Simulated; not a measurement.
System: SnGe3Te4.

```
Sn Ge Te
1.0
     6.12198    0.00000    0.00000
     0.00000    6.12198    0.00000
     0.00000    0.00000   12.22788
Sn Ge Te
2 6 8
Cartesian
  0.0000 0.0000 6.1139
  3.0610 3.0610 0.0000
  3.0610 0.0000 3.0570
  0.0000 3.0610 9.1709
  0.0000 0.0000 0.0000
  3.0610 3.0610 6.1139
  0.0000 3.0610 3.0570
  3.0610 0.0000 9.1709
  3.0610 0.0000 0.0000
  0.0000 3.0610 6.1139
  0.0000 0.0000 9.2533
  3.0610 3.0610 3.1394
  0.0000 3.0610 0.0000
  3.0610 0.0000 6.1139
  0.0000 0.0000 2.9746
  3.0610 3.0610 9.0885
```

Space group I4/mmm; a structure generated by program, which may or may not match a known phase.

All numbers below come from an electronic-structure code, DFT PBE, spin-orbit coupling, plane waves, PAW.

Question: What will maps of the valence pseudo-density and electron localisation function show?

Answer: Sn–Te (3.06 Å): the density is about 0.26 e/Å³ at the midpoint; the ELF peaks at about 0.65 in the valence shell of Te, 1.3 Å from its nucleus, and drops to about 0.35 between the two atoms.
Ge–Te (3.06 Å): ρ is about 0.23 e/Å³ halfway; the ELF peaks at about 0.65 in the valence shell of Te, 1.3 Å from its nucleus, and drops to about 0.45 between the two atoms.

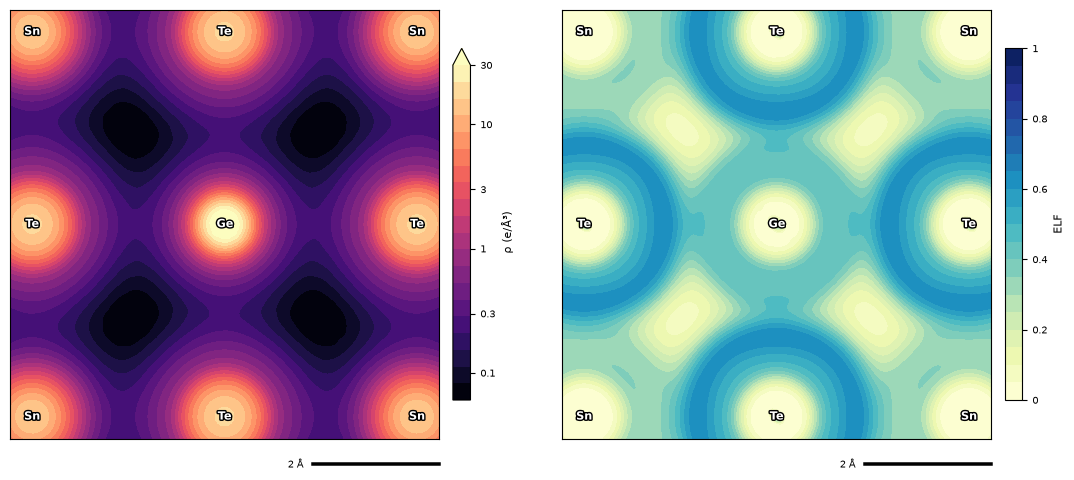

Computed valence pseudo-density and electron localisation function on the (001) plane of the conventional cell, in this order. 

In a PAW calculation such maps are meaningful between the atoms, not at the nuclei.

The PBE single point with spin-orbit coupling behind this (8 atoms in its input) took 9.5 min on 4 threads of Arm Neoverse V2, with a peak memory of 6 GiB. Launch command: `dft run input.yaml --threads 4 --pin off --max-ram 8192MiB --backend cpu --events-out ev --progress --plain --runs-dir out`. The host was shared, and the program was a development build.
